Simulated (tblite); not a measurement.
Run report: C$_{4}$H$_{7}$BOSi, geometry relaxation (part 1 of 2)

System: C$_{4}$H$_{7}$BOSi.
Method: GFN2-xTB geometry optimisation, gas phase (tblite 0.8.0).

It belongs to a series of runs on one base structure; here: H on Si replaced by vinyl.

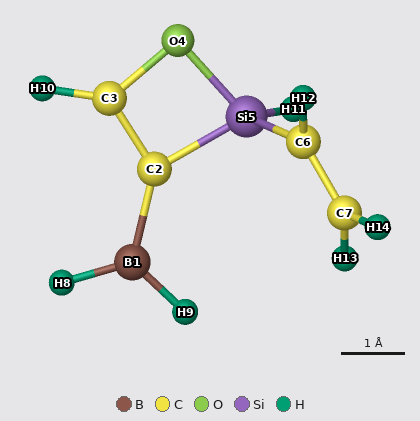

The starting structure (ball-and-stick view, seen at a tilt; atoms are numbered from 1 in the order of the input).

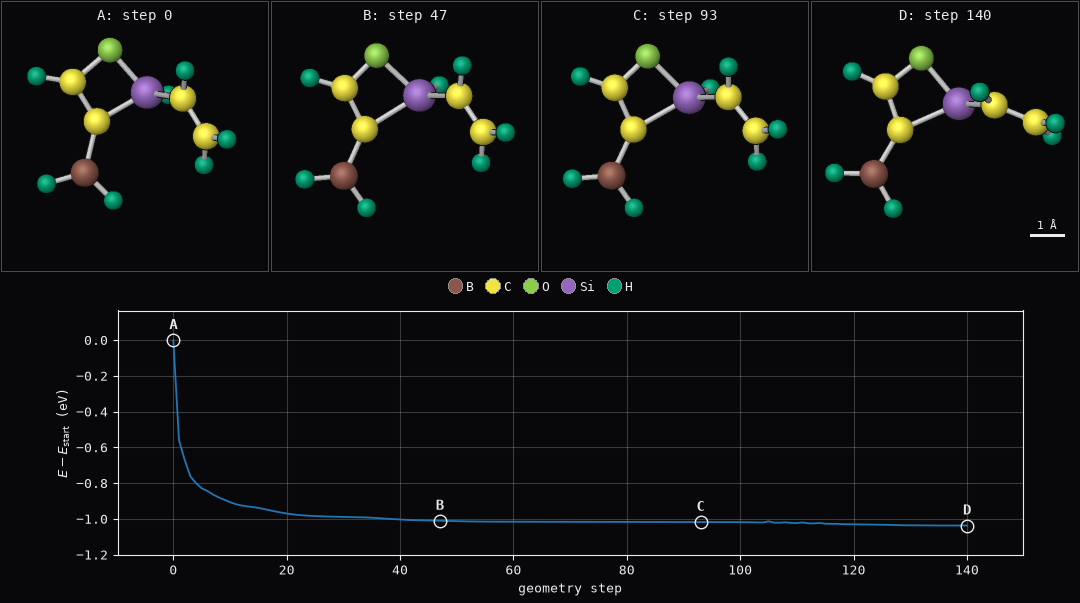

Frames of the relaxation (ball-and-stick view, seen at a tilt) above the curves, on which the letters mark them (steps are counted from 0).

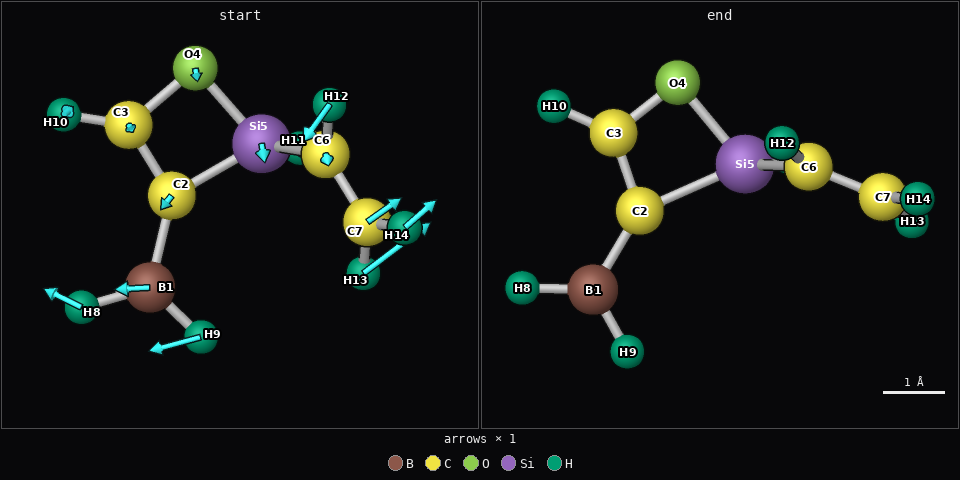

Before (left) and after (right) the relaxation, at one scale (ball-and-stick view, seen at a tilt). The teal arrows give the displacements, at true length. Over 140 geometry steps the energy falls by 1.037 eV. Largest force component: 5.8 eV/Å at the start, 0.007 eV/Å at the end. H13 moves most after the best rigid fit: 1.43 Å. Largest moves by element: H 1.43 Å, C 0.72 Å, B 0.62 Å, Si 0.36 Å, O 0.24 Å. Among the contacts that change: C2–Si5 1.716 → 1.902 Å, C3–O4 1.451 → 1.347 Å, O4–Si5 1.668 → 1.746 Å, B1–C2 1.562 → 1.513 Å. Among the angles that change: O4–C3–H10 130.8° → 117.7°, B1–C2–Si5 133.2° → 144.6°, C2–C3–O4 98.5° → 109.5°. (Atoms are counted from 1 in the order of the input.)

These pictures come from the run below.

## The input
```
{"job": {"kind": "relax", "xc": "GFN2-xTB", "basis": "xTB"}, "charge": 0, "multiplicity": 1}
B     -1.750300    -1.206700     0.539700
C     -1.214800     0.141100    -0.040900
C     -1.628400     1.447600     0.009200
O     -0.555700     2.041300    -0.766800
Si     0.179400     0.555400    -0.951200
C      1.731900     0.422500     0.024200
C      2.279100    -0.761600     0.292600
H     -2.756700    -1.209500     1.166700
H     -1.162200    -2.213000     0.359700
H     -2.512800     1.899400     0.468700
H      0.173800     0.063900    -2.345900
H      2.206300     1.326200     0.392400
H      1.813400    -1.681800    -0.046100
H      3.196500    -0.825200     0.875500
```

The first line tells a small driver script what to run in tblite; the rest is the geometry in Å.

Run as:
```bash
OMP_NUM_THREADS=1 python <driver script> task.json out
```

## Log
```
step      E/eV     max force
  0    -518.40552    7.465
  1    -518.96554    1.613
  2    -519.07463    1.121
  3    -519.16676    0.926
  4    -519.20497    0.684
  5    -519.23412    0.485
  6    -519.24890    0.519
  7    -519.26880    0.380
  8    -519.28472    0.368
  9    -519.29838    0.355
 10    -519.31136    0.385
 11    -519.32275    0.313
 12    -519.32984    0.239
 13    -519.33457    0.192
 14    -519.33852    0.184
 15    -519.34341    0.234
 16    -519.34979    0.239
 17    -519.35698    0.216
 18    -519.36360    0.207
 19    -519.36937    0.195
 20    -519.37478    0.247
 21    -519.37937    0.227
 22    -519.38287    0.138
 23    -519.38555    0.118
 24    -519.38753    0.109
 25    -519.38908    0.121
 26    -519.39050    0.111
 27    -519.39171    0.077
 28    -519.39261    0.073
 29    -519.39340    0.080
 30    -519.39420    0.063
 31    -519.39490    0.066
 32    -519.39545    0.058
 33    -519.39601    0.070
 34    -519.39687    0.102
 35    -519.39830    0.135
 36    -519.40035    0.159
 37    -519.40263    0.163
 38    -519.40466    0.135
 39    -519.40652    0.124
 40    -519.40860    0.126
 41    -519.41054    0.120
 42    -519.41180    0.095
 43    -519.41258    0.086
 44    -519.41330    0.083
 45    -519.41421    0.085
 46    -519.41514    0.086
 47    -519.41583    0.060
 48    -519.41635    0.066
 49    -519.41694    0.085
 50    -519.41766    0.087
 51    -519.41841    0.074
 52    -519.41907    0.081
 53    -519.41962    0.066
 54    -519.42005    0.053
 55    -519.42031    0.037
 56    -519.42045    0.026
 57    -519.42054    0.033
 58    -519.42063    0.033
 59    -519.42073    0.030
 60    -519.42082    0.025
 61    -519.42091    0.021
 62    -519.42097    0.020
 63    -519.42101    0.021
 64    -519.42104    0.022
 65    -519.42108    0.014
 66    -519.42112    0.020
 67    -519.42115    0.012
 68    -519.42117    0.011
 69    -519.42119    0.012
 70    -519.42122    0.022
 71    -519.42125    0.024
 72    -519.42128    0.016
 73    -519.42131    0.013
 74    -519.42134    0.018
 75    -519.42138    0.030
 76    -519.42145    0.032
 77    -519.42152    0.022
 78    -519.42157    0.023
 79    -519.42161    0.018
 80    -519.42165    0.024
 81    -519.42169    0.019
 82    -519.42171    0.016
 83    -519.42174    0.016
 84    -519.42178    0.024
 85    -519.42185    0.040
 86    -519.42197    0.047
 87    -519.42210    0.036
 88    -519.42220    0.020
 89    -519.42226    0.019
 90    -519.42232    0.033
 91    -519.42240    0.039
 92    -519.42250    0.028
 93    -519.42257    0.019
 94    -519.42261    0.016
 95    -519.42266    0.023
 96    -519.42272    0.030
 97    -519.42281    0.028
 98    -519.42291    0.033
 99    -519.42303    0.037
100    -519.42321    0.043
101    -519.42362    0.063
102    -519.42408    0.061
103    -519.42469    0.068
104    -519.42533    0.060
105    -519.41870    0.437
106    -519.42610    0.051
107    -519.42655    0.047
108    -519.42419    0.326
109    -519.42769    0.048
110    -519.42845    0.054
111    -519.42505    0.433
112    -519.42961    0.062
113    -519.43039    0.067
114    -519.42776    0.392
115    -519.43199    0.075
116    -519.43283    0.077
117    -519.43246    0.282
118    -519.43439    0.065
119    -519.43480    0.058
120    -519.43525    0.083
121    -519.43540    0.065
122    -519.43566    0.029
123    -519.43597    0.069
124    -519.43660    0.075
125    -519.43754    0.093
126    -519.43819    0.116
127    -519.43925    0.085
128    -519.44008    0.097
129    -519.44077    0.069
130    -519.44105    0.105
131    -519.44130    0.037
132    -519.44142    0.026
133    -519.44174    0.038
134    -519.44190    0.058
135    -519.44199    0.056
136    -519.44207    0.045
137    -519.44217    0.032
138    -519.44225    0.026
139    -519.44229    0.015
140    -519.44231    0.009
```

## Trajectory as extended XYZ (Å, eV, eV/Å), 16 of the 141 frames kept, from step=0 to step=140
```
14
Properties=species:S:1:pos:R:3:forces:R:3 step=0 energy=-518.40552
B    -1.7503   -1.2067    0.5397   -0.3770   0.7850   0.0830
C    -1.2148    0.1411   -0.0409   -5.8490  -2.4190   3.9580
C    -1.6284    1.4476    0.0092    1.6600  -1.3540  -0.9990
O    -0.5557    2.0413   -0.7668   -2.0080   1.3600   0.9810
Si    0.1794    0.5554   -0.9512    4.2540   0.8490  -3.8640
C     1.7319    0.4225    0.0242    0.9920  -0.3520   0.2970
C     2.2791   -0.7616    0.2926    0.0780   0.3430   0.1250
H    -2.7567   -1.2095    1.1667    0.2770  -0.0750  -0.1600
H    -1.1622   -2.2130    0.3597   -0.0860   0.3100  -0.0070
H    -2.5128    1.8994    0.4687    0.9030   0.3040  -0.5540
H     0.1738    0.0639   -2.3459    0.1310   0.3070   0.2120
H     2.2063    1.3262    0.3924    0.0390  -0.0950  -0.0250
H     1.8134   -1.6818   -0.0461    0.2840   0.2380   0.1170
H     3.1965   -0.8252    0.8755   -0.2970  -0.2000  -0.1650
14
Properties=species:S:1:pos:R:3:forces:R:3 step=9 energy=-519.29838
B    -1.8499   -1.2314    0.5994    0.0230   0.0400  -0.0510
C    -1.2991    0.0442   -0.0012   -0.1490   0.0950   0.0800
C    -1.6213    1.3615   -0.0097    0.1350   0.0040  -0.1210
O    -0.6624    2.0172   -0.7291   -0.0550   0.2370   0.0230
Si    0.2218    0.5674   -1.0145   -0.1490  -0.2600   0.1910
C     1.8068    0.4475   -0.0204    0.0100  -0.0620   0.0660
C     2.3136   -0.7356    0.2954    0.0510  -0.0840   0.0110
H    -2.8385   -1.2644    1.2291    0.0640   0.0070  -0.0420
H    -1.2087   -2.1920    0.3851   -0.1930  -0.0980   0.1450
H    -2.4123    1.9791    0.4059    0.1230  -0.2500  -0.0590
H     0.2267    0.1894   -2.4175    0.0800   0.1820  -0.0850
H     2.2678    1.3342    0.3928    0.0360   0.0840  -0.1030
H     1.8659   -1.6514   -0.0492   -0.0170  -0.0170  -0.0890
H     3.1887   -0.8660    0.9117    0.0410   0.1210   0.0340
14
Properties=species:S:1:pos:R:3:forces:R:3 step=19 energy=-519.36937
B    -1.9166   -1.2369    0.6185   -0.0060   0.0130  -0.0490
C    -1.3082   -0.0062   -0.0270   -0.1180  -0.0910   0.0150
C    -1.6110    1.3162   -0.0231    0.0020   0.0210  -0.0150
O    -0.6447    1.9923   -0.6877   -0.0500   0.1350   0.0340
Si    0.2262    0.5327   -1.0073   -0.0110  -0.1670  -0.0310
C     1.8128    0.4178   -0.0262    0.0270   0.0890  -0.1030
C     2.3600   -0.7406    0.3051    0.0510   0.0520  -0.1020
H    -2.9025   -1.1971    1.2472   -0.0400   0.1480  -0.0030
H    -1.3755   -2.2681    0.4989    0.0340  -0.0320  -0.0330
H    -2.4197    1.9050    0.3821   -0.0410  -0.0710   0.0550
H     0.3269    0.4179   -2.4522   -0.0230  -0.0240  -0.0490
H     2.2659    1.3445    0.2914    0.1050   0.0480   0.1570
H     1.9359   -1.6632   -0.0478   -0.0160  -0.1120   0.1010
H     3.2498   -0.8148    0.9059    0.0860  -0.0090   0.0240
14
Properties=species:S:1:pos:R:3:forces:R:3 step=28 energy=-519.39261
B    -1.9593   -1.2337    0.6041   -0.0300  -0.0120  -0.0020
C    -1.3209   -0.0431   -0.0703    0.0000  -0.0240  -0.0040
C    -1.6215    1.2795   -0.0231    0.0170   0.0190  -0.0110
O    -0.6507    1.9790   -0.6437    0.0050   0.0610  -0.0070
Si    0.2303    0.5155   -1.0111    0.0180   0.0040   0.0140
C     1.8336    0.4134   -0.0448   -0.0030   0.0320   0.0260
C     2.4044   -0.7327    0.2933    0.0020   0.0030   0.0010
H    -2.9321   -1.0832    1.2346   -0.0700   0.0020   0.0210
H    -1.4607   -2.2885    0.5328    0.0000  -0.0630  -0.0270
H    -2.4469    1.8293    0.4032    0.0030   0.0100   0.0070
H     0.3429    0.4825   -2.4629   -0.0320  -0.0450   0.0130
H     2.2887    1.3371    0.2866    0.0400   0.0530  -0.0210
H     1.9802   -1.6786    0.0048    0.0110  -0.0380  -0.0210
H     3.3112   -0.7769    0.8743    0.0400  -0.0010   0.0110
14
Properties=species:S:1:pos:R:3:forces:R:3 step=37 energy=-519.40263
B    -2.0146   -1.2384    0.5807   -0.0110   0.0100   0.0170
C    -1.3206   -0.0532   -0.0568   -0.0440  -0.0750   0.0650
C    -1.6214    1.2699   -0.0123    0.0310  -0.0110   0.0450
O    -0.6379    1.9729   -0.6100    0.0150   0.0120  -0.0280
Si    0.2435    0.5085   -0.9756   -0.0290  -0.0120   0.0210
C     1.8668    0.4372   -0.0357    0.0240  -0.0230  -0.0960
C     2.4518   -0.7052    0.2912    0.0250  -0.0300  -0.0030
H    -2.9923   -1.0570    1.2001   -0.0360   0.0080  -0.0150
H    -1.5728   -2.3211    0.5051    0.0210   0.0380  -0.0560
H    -2.4534    1.8162    0.4073    0.0120   0.0110  -0.0350
H     0.2996    0.4206   -2.4307    0.0220   0.0050   0.0460
H     2.3421    1.3676    0.2491   -0.0300   0.0120   0.0310
H     2.0350   -1.6585    0.0215   -0.1150  -0.0510  -0.0380
H     3.3736   -0.7598    0.8442    0.1140   0.1070   0.0460
```

The GFN2-xTB geometry optimisation behind this (14 atoms in its input) took 0.81 s on one thread of Arm Neoverse V1, with a peak memory of 0.18 GiB. The host was shared, so the time is rough.
